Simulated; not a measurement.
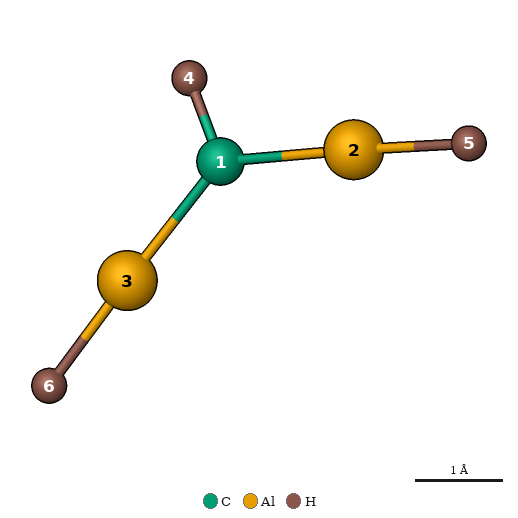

The view is orthographic, and the bar gives the scale. State: charge +1, singlet. The geometry was computed by an optimisation with PBE0-D4/def2-TZVP. No frequency run is at hand to confirm it as a minimum.

Reconstruct the coordinates (Å) as seen: x to the right, y up, z towards the viewer, origin at the mean of the atomic positions.

```xyz
6
CH3Al2
C   -0.17   0.44  -0.17
Al   1.38   0.58   0.75
Al  -1.24  -0.93  -0.61
H   -0.53   1.41  -0.55
H    2.71   0.65   1.55
H   -2.15  -2.15  -0.97
```

Cost: the PBE0-D4/def2-TZVP relaxation behind this (6 atoms in its input) needed 15 s of wall time on 2 threads of Arm Neoverse V2. The host was shared, so the time is rough. The program was a development build.
